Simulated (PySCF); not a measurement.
# Geometry relaxation, with input and output: CH$_{9}$GeN

CH$_{9}$GeN, computed with RKS PBE0-D4/def2-TZVP, density fitting (PySCF 2.14.0).

The geometry is a transition state displaced along its imaginary mode. The reaction was set up to form Ge1–N7 and H2–H6 and to break Ge1–H2 and H6–N7 (atoms counted from 1 in the order of the input); sticks are drawn by distance alone.

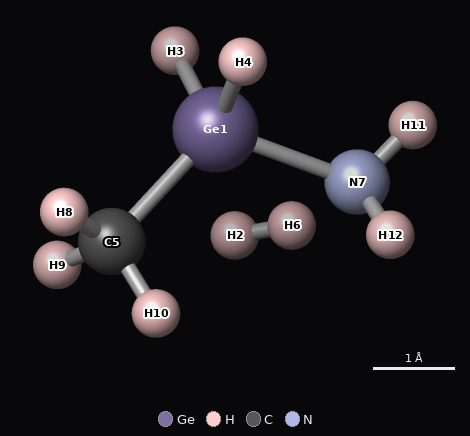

**Figure 1.** The structure as given in the input (ball-and-stick view, seen at a tilt; atoms are numbered from 1 in the order of the input). Sticks mark near contacts. Bond lengths as drawn: C–Ge 1.97 Å, C–H 1.09 to 1.10 Å, Ge–H 1.53 to 1.54 Å, Ge–N 1.92 Å, H–H 0.79 Å and H–N 1.01 to 1.02 Å.

### The input
```python
import json, numpy as np
from pyscf import gto, scf, dft, mp, cc
EV, BOHR = 27.211386245988, 0.529177210903
mol = gto.M(atom="""
Ge -0.729302 0.236275 -0.022493
H 0.414893 -1.607353 -0.747827
H -1.907466 -0.700108 -0.351400
H -1.293558 1.660314 0.048350
C 0.191024 -0.125964 1.675669
H 0.563773 -0.993593 -1.221059
N 0.424586 0.409019 -1.549427
H -0.272335 0.464961 2.473873
H 0.165658 -1.180875 1.949846
H 1.236732 0.180736 1.592128
H -0.026797 0.646014 -2.424274
H 1.232790 1.010474 -1.423388
""", basis="def2-tzvp", charge=0, spin=0, max_memory=8670, verbose=0)
def mean_field(mol, dm=None):
    mf = dft.RKS(mol, xc="pbe0").density_fit()
    mf.conv_tol = 1e-9; mf.grids.level = 4
    mf.kernel(dm0=dm)
    if not mf.converged: mf = mf.newton().run(mf.mo_coeff, mf.mo_occ)
    assert mf.converged
    return mf
def d4(mol):
    from pyscf.dispersion.dftd4 import DFTD4Dispersion
    real = gto.M(atom=[(mol.atom_pure_symbol(i), mol.atom_coord(i)) for i in range(12)], unit='B', charge=mol.charge, spin=None, basis='def2-svp', verbose=0)
    r = DFTD4Dispersion(real, xc="pbe0", atm=True).get_dispersion(grad=True); return r["energy"], r["gradient"]
def energy_and_gradient(mol, dm=None):
    mf = mean_field(mol, dm); e, g = d4(mol)
    return mf, (mf.e_tot + e) * EV, (mf.nuc_grad_method().kernel()[:12] + g) * EV / BOHR
out = {}
# rational-function steps on a BFGS-updated Hessian; the first Hessian (eV/A^2) comes from GFN2-xTB
H = np.load("h0.npy"); x = mol.atom_coords(unit="A").ravel(); dm = old = None; trust = 0.2; steps = []
for it in range(90):
    mol.set_geom_(x.reshape(-1, 3), unit="A"); mf, e, g = energy_and_gradient(mol, dm); g = g.ravel(); dm = mf.make_rdm1()
    print(f"relax step {it + 1}: E = {e:.6f} eV, largest force component {abs(g).max():.4f} eV/A", flush=True); steps.append([e, x.reshape(-1, 3).tolist(), (-g).reshape(-1, 3).tolist()])
    if abs(g).max() < 0.008: out['converged'] = True; break
    if old is not None:
        s, z = x - old[0], g - old[1]
        if s @ z > 1e-8: H = H + np.outer(z, z) / (s @ z) - np.outer(H @ s, H @ s) / (s @ H @ s)
        trust = max(0.03, trust / 2) if e > old[2] + 1e-4 else min(0.35, trust * 1.3)
    w, V = np.linalg.eigh(H); w = np.maximum(abs(w), 0.08); f = V.T @ g; M = np.diag(np.append(w, 0.0)); M[-1, :-1] = M[:-1, -1] = f
    dx = V @ (-f / (w - np.linalg.eigvalsh(M)[0])); big = np.linalg.norm(dx.reshape(-1, 3), axis=1).max(); dx *= min(1, trust / big)
    old = (x, g, e); x = x + dx
out.update(energy=e, forces=steps[-1][2], positions=steps[-1][1], steps=steps)
out['s2'] = mf.spin_square()[0]; out['nelec'] = mol.nelec
print(f"Total energy {out['energy']:.6f} eV, <S^2> {out['s2']:.4f}")
json.dump(out, open("out.json", "w"), default=float)
```

Launch command:
```bash
OMP_NUM_THREADS=4 python run.py
```

### What the program printed
```
relax step 1: E = -59181.202302 eV, largest force component 1.8731 eV/A
relax step 2: E = -59181.824506 eV, largest force component 1.4980 eV/A
relax step 3: E = -59182.250774 eV, largest force component 0.7338 eV/A
relax step 4: E = -59182.396856 eV, largest force component 0.9137 eV/A
relax step 5: E = -59182.442012 eV, largest force component 0.7333 eV/A
relax step 6: E = -59182.462722 eV, largest force component 0.6563 eV/A
relax step 7: E = -59182.430465 eV, largest force component 1.0531 eV/A
relax step 8: E = -59182.429096 eV, largest force component 1.3896 eV/A
relax step 9: E = -59182.482335 eV, largest force component 0.5917 eV/A
relax step 10: E = -59182.492402 eV, largest force component 0.7957 eV/A
relax step 11: E = -59182.495536 eV, largest force component 0.6531 eV/A
relax step 12: E = -59182.512465 eV, largest force component 0.3509 eV/A
relax step 13: E = -59182.520282 eV, largest force component 0.1639 eV/A
relax step 14: E = -59182.524403 eV, largest force component 0.2151 eV/A
relax step 15: E = -59182.527844 eV, largest force component 0.1043 eV/A
relax step 16: E = -59182.531182 eV, largest force component 0.0887 eV/A
relax step 17: E = -59182.533437 eV, largest force component 0.0658 eV/A
relax step 18: E = -59182.534530 eV, largest force component 0.0742 eV/A
relax step 19: E = -59182.535363 eV, largest force component 0.0515 eV/A
relax step 20: E = -59182.536050 eV, largest force component 0.0541 eV/A
relax step 21: E = -59182.536536 eV, largest force component 0.0566 eV/A
relax step 22: E = -59182.536921 eV, largest force component 0.0319 eV/A
relax step 23: E = -59182.537014 eV, largest force component 0.0461 eV/A
relax step 24: E = -59182.537091 eV, largest force component 0.0242 eV/A
relax step 25: E = -59182.537121 eV, largest force component 0.0142 eV/A
relax step 26: E = -59182.537130 eV, largest force component 0.0096 eV/A
relax step 27: E = -59182.537142 eV, largest force component 0.0072 eV/A
```

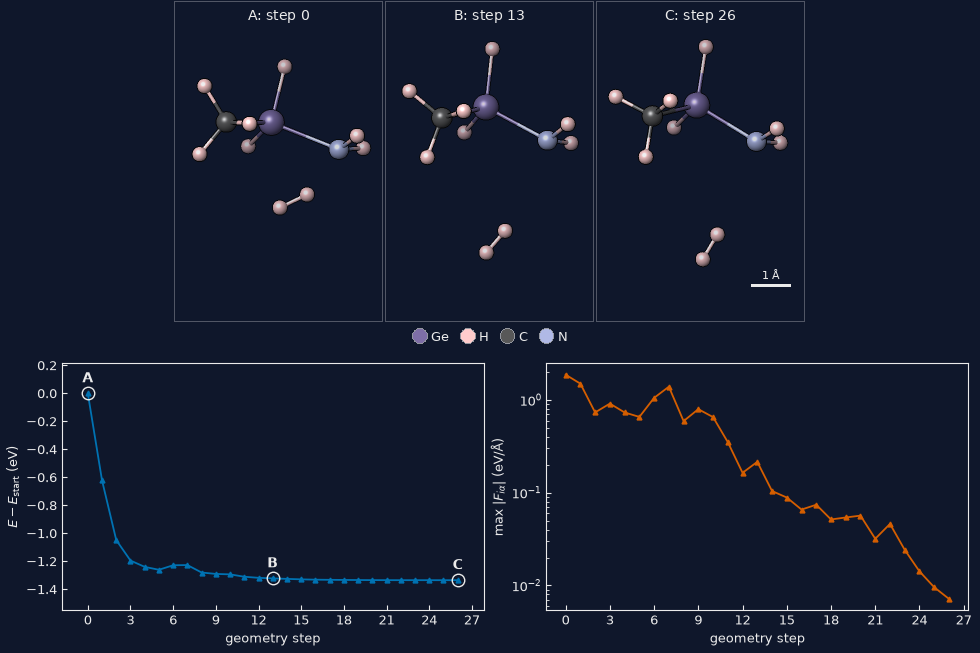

**Figure 2.** Frames of the relaxation (ball-and-stick view, seen at a tilt) above the curves, on which the letters mark them (the first geometry is step 0 here and step 1 in the log).

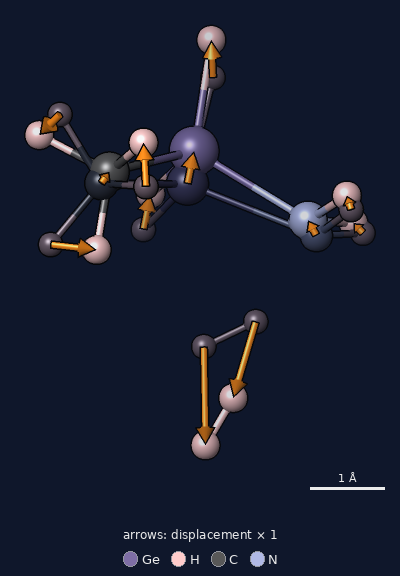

**Figure 3.** Start (faint) and end (solid) with the displacements as orange arrows, at true length (ball-and-stick view, seen at a tilt). The two geometries are laid on each other by the best rigid fit. Over 26 geometry steps the energy falls by 1.335 eV. The largest force component goes from 1.9 to 0.0072 eV/Å. H2 moves most after the best rigid fit: 1.35 Å. Largest moves by element: H 1.35 Å, Ge 0.46 Å, N 0.24 Å, C 0.20 Å. Distances before and after: Ge1–N7 1.922 → 1.849 Å, H2–H6 0.789 → 0.750 Å, Ge1–C5 1.965 → 1.945 Å, Ge1–H4 1.533 → 1.551 Å. Among the angles that change: H4–Ge1–N7 100.0° → 113.3°, C5–Ge1–N7 115.0° → 107.1°, H3–Ge1–N7 110.1° → 105.8°. (Atoms are counted from 1 in the order of the input.)

```
Total energy -59182.537142 eV, <S^2> 0.0000
```

### Trajectory as extended XYZ (Å, eV, eV/Å), 9 of the 27 frames kept, from step=1 to step=27
```
12
Properties=species:S:1:pos:R:3:forces:R:3 step=1 energy=-59181.20230
Ge   -0.7293    0.2363   -0.0225   -0.0220   0.6584  -0.1613
H     0.4149   -1.6074   -0.7478    0.0326  -1.8731   0.6518
H    -1.9075   -0.7001   -0.3514    0.2399  -0.0097  -0.0603
H    -1.2936    1.6603    0.0483   -0.2531   0.2976   0.1925
C     0.1910   -0.1260    1.6757    0.0775   0.0615  -0.1966
H     0.5638   -0.9936   -1.2211    0.4293  -1.0619  -0.0261
N     0.4246    0.4090   -1.5494   -0.1130   1.6323  -0.2373
H    -0.2723    0.4650    2.4739    0.0068  -0.0650  -0.1907
H     0.1657   -1.1809    1.9498   -0.0263   0.0314  -0.1257
H     1.2367    0.1807    1.5921   -0.0322  -0.0233   0.0136
H    -0.0268    0.6460   -2.4243   -0.1407   0.2394   0.0978
H     1.2328    1.0105   -1.4234   -0.1984   0.1124   0.0420
12
Properties=species:S:1:pos:R:3:forces:R:3 step=4 energy=-59182.39686
Ge   -0.7919    0.4789   -0.0292   -0.1953   0.0522   0.4246
H     0.6123   -2.2530   -0.8337    0.1321   0.5192  -0.2223
H    -1.8493   -0.5509   -0.4154   -0.2019  -0.1360  -0.0234
H    -1.4810    1.8335    0.2084   -0.1115   0.1795   0.0362
C     0.1943   -0.0364    1.5705   -0.0508  -0.0478   0.0902
H     0.7001   -1.5258   -1.0952   -0.0424  -0.9137   0.2145
N     0.3656    0.5324   -1.4408    0.4019   0.3145  -0.4343
H    -0.2407    0.4566    2.4426    0.0397  -0.0400  -0.0233
H     0.1488   -1.1167    1.7178    0.0186   0.0520  -0.0280
H     1.2433    0.2529    1.4950    0.0028   0.0358  -0.0275
H    -0.0605    0.7791   -2.3244   -0.0039  -0.0254   0.0108
H     1.1563    1.1465   -1.2966    0.0099   0.0094  -0.0175
12
Properties=species:S:1:pos:R:3:forces:R:3 step=7 energy=-59182.43046
Ge   -0.8674    0.5822   -0.0010    0.4758   0.0248  -0.5580
H     0.5964   -2.5572   -0.8501   -0.2777  -1.0531   0.5426
H    -1.9739   -0.4388   -0.3816    0.1335   0.1813   0.0819
H    -1.5285    1.9786    0.2481    0.1072  -0.2249  -0.0551
C     0.1769    0.0253    1.5670    0.0203   0.2186  -0.4007
H     0.7955   -1.9546   -1.1873    0.2663   0.9930  -0.5315
N     0.3505    0.5826   -1.4523   -0.1741   0.3518   0.3417
H    -0.2153    0.4602    2.4789   -0.1267   0.0738   0.1617
H     0.1823   -1.0528    1.6555   -0.0353  -0.2792   0.0146
H     1.2106    0.3544    1.4460   -0.0032   0.0479  -0.0037
H     0.0150    1.0027   -2.3255    0.1678  -0.1951   0.6074
H     1.2463    1.0139   -1.2021   -0.5546  -0.1390  -0.2008
12
Properties=species:S:1:pos:R:3:forces:R:3 step=11 energy=-59182.49554
Ge   -0.8148    0.6335    0.0073    0.2345  -0.2123  -0.6531
H     0.6478   -2.6772   -0.8430    0.0072  -0.1282   0.0276
H    -1.9991   -0.3054   -0.3580    0.2101   0.1370   0.0726
H    -1.3798    2.0528    0.2291   -0.0175   0.1056   0.0082
C     0.1681    0.0523    1.5825   -0.0407   0.0453  -0.2002
H     0.7786   -1.9892   -1.1022   -0.0087   0.0949  -0.0258
N     0.3780    0.5346   -1.4463   -0.3027   0.2185   0.1186
H    -0.2852    0.4589    2.4777   -0.1041   0.0815   0.2398
H     0.1796   -1.0285    1.6475   -0.0122  -0.2432  -0.0033
H     1.1971    0.3957    1.5238    0.1452   0.1034  -0.0120
H    -0.0542    0.6937   -2.3585    0.1317  -0.0442   0.4399
H     1.1632    1.1778   -1.3619   -0.2428  -0.1576  -0.0124
12
Properties=species:S:1:pos:R:3:forces:R:3 step=14 energy=-59182.52440
Ge   -0.7828    0.6926    0.0041    0.0473  -0.0700  -0.1231
H     0.6049   -2.7877   -0.8923    0.0258   0.0397  -0.0210
H    -2.0040   -0.1869   -0.3292    0.0181   0.0262   0.0056
H    -1.2667    2.1482    0.2227    0.0039   0.0234  -0.0079
C     0.1657    0.0712    1.5866    0.0227  -0.0452   0.1544
H     0.7185   -2.0756   -1.1029   -0.0276  -0.0534   0.0191
N     0.3738    0.5124   -1.4360   -0.0768   0.0802  -0.0604
H    -0.3524    0.3964    2.4971    0.0940  -0.0780  -0.1629
H     0.2389   -1.0225    1.5868    0.0120   0.2151  -0.0190
H     1.1770    0.4924    1.5952   -0.1167  -0.0685   0.0228
H    -0.0691    0.6386   -2.3416    0.0708  -0.0140   0.2022
H     1.1727    1.1348   -1.3928   -0.0733  -0.0556  -0.0099
12
Properties=species:S:1:pos:R:3:forces:R:3 step=17 energy=-59182.53344
Ge   -0.7532    0.7554    0.0044    0.0097   0.0426   0.0432
H     0.5474   -2.9406   -0.9159    0.0082   0.0113  -0.0085
H    -2.0286   -0.0600   -0.2789    0.0031   0.0095  -0.0024
H    -1.1463    2.2509    0.1712    0.0200  -0.0658  -0.0109
C     0.1761    0.1351    1.6005   -0.0377  -0.0126  -0.0158
H     0.6250   -2.2205   -1.1091   -0.0092  -0.0044   0.0095
N     0.3694    0.4519   -1.4332    0.0135   0.0075  -0.0037
H    -0.3774    0.4093    2.5006    0.0088  -0.0234  -0.0232
H     0.2924   -0.9494    1.5656   -0.0038   0.0404   0.0003
H     1.1670    0.5883    1.6537    0.0140   0.0161   0.0057
H    -0.0836    0.5552   -2.3312   -0.0067   0.0017  -0.0031
H     1.1969    1.0346   -1.4362   -0.0205  -0.0230   0.0095
12
Properties=species:S:1:pos:R:3:forces:R:3 step=21 energy=-59182.53654
Ge   -0.7421    0.7818   -0.0006    0.0187   0.0237   0.0402
H     0.5109   -3.0048   -0.8934    0.0056   0.0388  -0.0091
H    -2.0474    0.0021   -0.2339   -0.0223  -0.0097  -0.0004
H    -1.0789    2.2921    0.1080   -0.0052  -0.0027   0.0010
C     0.1898    0.1988    1.6053   -0.0064  -0.0294  -0.0097
H     0.5569   -2.2768   -1.0697   -0.0055  -0.0312   0.0086
N     0.3445    0.3803   -1.4392    0.0566  -0.0136   0.0114
H    -0.4025    0.4163    2.4951   -0.0035   0.0007   0.0002
H     0.3776   -0.8749    1.5562   -0.0022   0.0300  -0.0042
H     1.1459    0.7175    1.6934    0.0048   0.0021   0.0025
H    -0.1100    0.4893   -2.3346   -0.0131   0.0077  -0.0429
H     1.2087    0.9062   -1.4620   -0.0277  -0.0156   0.0024
12
Properties=species:S:1:pos:R:3:forces:R:3 step=24 energy=-59182.53709
Ge   -0.7374    0.7887   -0.0074    0.0048   0.0108  -0.0133
H     0.4986   -2.9931   -0.8673    0.0033   0.0107   0.0003
H    -2.0552    0.0214   -0.2212    0.0020   0.0019   0.0014
H    -1.0573    2.3046    0.0766    0.0008  -0.0100   0.0006
C     0.1932    0.2192    1.6030    0.0099   0.0087  -0.0024
H     0.5336   -2.2647   -1.0430   -0.0024  -0.0106  -0.0017
N     0.3389    0.3473   -1.4451    0.0122   0.0139  -0.0071
H    -0.4134    0.4198    2.4869   -0.0060  -0.0017   0.0088
H     0.4036   -0.8492    1.5497    0.0009  -0.0010   0.0000
H     1.1369    0.7583    1.7052   -0.0059  -0.0070  -0.0044
H    -0.1091    0.4730   -2.3433    0.0049  -0.0023   0.0131
H     1.2188    0.8469   -1.4655   -0.0242  -0.0129   0.0045
12
Properties=species:S:1:pos:R:3:forces:R:3 step=27 energy=-59182.53714
Ge   -0.7363    0.7935   -0.0101   -0.0020  -0.0035   0.0047
H     0.5010   -2.9922   -0.8684    0.0020  -0.0028   0.0025
H    -2.0550    0.0284   -0.2259   -0.0004  -0.0001  -0.0004
H    -1.0548    2.3088    0.0731    0.0002   0.0049   0.0001
C     0.1901    0.2219    1.6021    0.0072   0.0037  -0.0050
H     0.5329   -2.2649   -1.0470   -0.0008   0.0032  -0.0033
N     0.3427    0.3492   -1.4440    0.0001  -0.0010  -0.0039
H    -0.4182    0.4193    2.4857   -0.0026   0.0003   0.0029
H     0.4014   -0.8463    1.5461   -0.0006  -0.0004   0.0014
H     1.1336    0.7607    1.7070   -0.0046  -0.0034  -0.0006
H    -0.1013    0.4762   -2.3436   -0.0001  -0.0001   0.0012
H     1.2238    0.8457   -1.4604    0.0019  -0.0002   0.0001
```

### Summary

| quantity | value |
| --- | --- |
| outcome | converged |
| total energy | −59182.5371 eV |
| largest force (length of the vector) at the end | 0.009 eV/Å |
| hardware | 4 threads of Intel Xeon @ 2.50GHz, 180 GiB of memory available, shared host |
| wall time | 14 min (CPU time 34 min) |
| peak memory | 1.6 GiB |
